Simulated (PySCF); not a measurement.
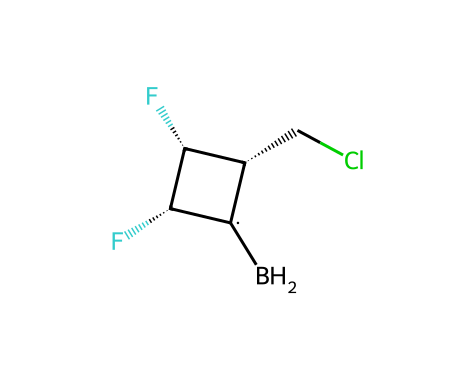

The species is neutral and a spin doublet. The computed structure is the end point of a GFN2-xTB optimisation. No frequency run is at hand to confirm it as a minimum. Level of theory: UKS B3LYP, pcH-1 on B C Cl F H, non-relativistic (PySCF 2.14.0).

Q: Estimate the ⟨S²⟩ of the determinant.

A: 0.753.

Q: Estimate the isotropic g value.

A: 2.00278.

The geometry is semi-empirical. Around B such bond lengths and angles can be off by a tenth of an ångström or more and by several degrees, and values that hang on the shape move with them.

Run time: the PySCF run behind this (16 atoms in its input) took 2.4 min of wall time on one thread of Arm Neoverse V1, with a peak memory of 1 GiB. The host was shared with other jobs, which can slow a run.
